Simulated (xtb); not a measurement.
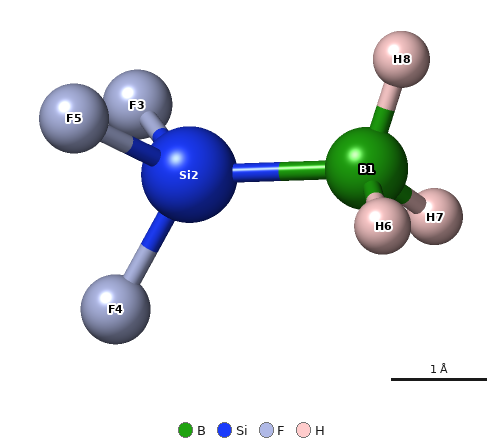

Figure 1. The structure as given in the input (ball-and-stick view, seen at a tilt; atoms are numbered from 1 in the order of the input).

# Energy and gradient calculation, with input and output: BSiH₃F₃ (charge −1)

The run: energy and gradient calculation of BSiH₃F₃, charge −1, SMILES [BH3-][Si](F)(F)F. Method and program: GFN-FF (xtb 6.7.1).

The geometry comes from this level: GFN2-xTB.

Log:
```
* xtb version 6.7.1
   ID    Z sym.   atoms
    1    5 B      1
    2   14 Si     2
    3    9 F      3-5
    4    1 H      6-8

           -------------------------------------------------
          |                Calculation Setup                |
           -------------------------------------------------

          program call               : xtb struc.xyz --grad --gfnff -c -1 --uhf 0
          coordinate file            : struc.xyz
          omp threads                :                     1

          ==================== Thresholds ====================
          CN  :   150.00000
          rep :   500.00000
          disp:  2500.00000
          HB1 :   250.00000
          HB2 :   450.00000

          Pauling EN used:
          Z : 1  EN :  2.20
          Z : 5  EN :  2.04
          Z : 9  EN :  3.98
          Z :14  EN :  1.90
          electric field strengths (au): 0.000

           -------------------------------------------------
          |           Force Field Initialization            |
           -------------------------------------------------

          distances ...
          ----------------------------------------
          generating topology and atomic info file ...
          pair mat ...
          computing topology distances matrix with Floyd-Warshall algo ...
          making topology EEQ charges ...
          #fragments for EEQ constrain: 1
          ----------------------------------------
          generating topology and atomic info file ...
          pair mat ...
          computing topology distances matrix with Floyd-Warshall algo ...
          making topology EEQ charges ...
          #fragments for EEQ constrain: 1
          rings ...
          # BATM   18
          # H in HB   0

  atom   neighbors  erfCN metchar sp-hybrid imet pi  qest     coordinates
    1  B       4    3.41   0.05         3    0    0  -0.171   -1.169174   -0.583774    1.709333
    2  Si      4    3.48   0.01         3    0    0   0.622    0.824506    0.413888   -1.203756
    3  F       1    0.98   0.00         0    0    0  -0.494    3.933049    0.229734   -1.240926
    4  F       1    0.98   0.00         0    0    0  -0.494    0.493426   -0.939874   -3.988834
    5  F       1    0.98   0.00         0    0    0  -0.494    0.766397    3.304621   -2.359210
    6  H       1    0.94   0.02         0    0    0   0.010   -3.415321   -0.267944    1.314078
    7  H       1    0.94   0.02         0    0    0   0.010   -0.840361   -2.808057    2.204101
    8  H       1    0.94   0.02         0    0    0   0.010   -0.592524    0.651407    3.565195

          #atoms :   8
          #bonds :   7
          #angl  :   12
          #tors  :   9
          #nmol  :   1
          #optfrag :   1
           -------------------------------------------------
          |                   G F N - F F                   |
          |          A general generic force-field          |
          |                  Version 1.0.3                  |
           -------------------------------------------------
          Number of HB bonds (bound hydrogen)     0
          Number of HB bonds (unbound hydrogen)   0
          Number of XB bonds                      0

 E+G (total)                   0 d,  0 h,  0 min,  0.000 sec
 distance/D3 list               ...        0 min,  0.000 sec (  1.064%)
 non bonded repulsion           ...        0 min,  0.000 sec ( 15.212%)
 dCN                            ...        0 min,  0.000 sec (  4.453%)
 EEQ energy and q               ...        0 min,  0.000 sec ( 11.307%)
 D3                             ...        0 min,  0.000 sec ( 13.484%)
 EEQ gradient                   ...        0 min,  0.000 sec (  5.459%)
 bonds                          ...        0 min,  0.000 sec ( 10.076%)
 bend and torsion               ...        0 min,  0.000 sec ( 12.295%)
 bonded ATM                     ...        0 min,  0.000 sec (  5.644%)
 HB/XB (incl list setup)        ...        0 min,  0.000 sec ( 11.837%)

         :::::::::::::::::::::::::::::::::::::::::::::::::::::
         ::                     SUMMARY                     ::
         :::::::::::::::::::::::::::::::::::::::::::::::::::::
         :: total energy              -1.848517757100 Eh    ::
         :: gradient norm              0.090528372066 Eh/a0 ::
         ::.................................................::
         :: bond energy               -0.656794146061 Eh    ::
         :: angle energy               0.006606782426 Eh    ::
         :: torsion energy             0.000000027875 Eh    ::
         :: repulsion energy           0.035583241464 Eh    ::
         :: electrostat energy        -1.231049669962 Eh    ::
         :: dispersion energy         -0.002807877998 Eh    ::
         :: HB energy                  0.000000000000 Eh    ::
         :: XB energy                  0.000000000000 Eh    ::
         :: bonded atm energy         -0.000056114843 Eh    ::
         :: external energy            0.000000000000 Eh    ::
         :: add. restraining           0.000000000000 Eh    ::
         :: total charge              -1.000000000000 e     ::
         :::::::::::::::::::::::::::::::::::::::::::::::::::::

           -------------------------------------------------
          |                Property Printout                |
           -------------------------------------------------

molecular dipole:
                 x           y           z       tot (Debye)
 q only:       -1.342      -0.670       1.962       6.279

           -------------------------------------------------
          | TOTAL ENERGY               -1.848517757100 Eh   |
          | GRADIENT NORM               0.090528372066 Eh/α |
           -------------------------------------------------
########################################################################
[WARNING] Runtime exception occurred
-1- gfnff_setup: Could not read topology file.
########################################################################

------------------------------------------------------------------------
------------------------------------------------------------------------
 total:
 *  cpu-time:     0 d,  0 h,  0 min,  0.005 sec
 * ratio c/w:     1.000 speedup
 SCF:
 *  cpu-time:     0 d,  0 h,  0 min,  0.001 sec
 * ratio c/w:     0.999 speedup
```

Standard error:
```
normal termination of xtb
```

This output came from the following input.

Input file (struc.xyz):
```
8

B     -0.61870000    -0.30892000     0.90454000
Si     0.43631000     0.21902000    -0.63700000
F      2.08128000     0.12157000    -0.65667000
F      0.26111000    -0.49736000    -2.11080000
F      0.40556000     1.74873000    -1.24844000
H     -1.80731000    -0.14179000     0.69538000
H     -0.44470000    -1.48596000     1.16636000
H     -0.31355000     0.34471000     1.88662000
```

Command:
```bash
xtb struc.xyz --grad --gfnff -c -1 --uhf 0 > out.txt
```

Key numbers:

| quantity | value |
| --- | --- |
| outcome | converged |
| total energy | −1.848518 hartree |
| dispersion energy | −0.002808 hartree |
| largest force | 3.768 eV/Å |
| hardware | 1 thread of Intel Xeon @ 2.50GHz (Skylake/Cascade Lake), 128 GiB of memory available, shared host |
| peak memory | 0.07 GiB |
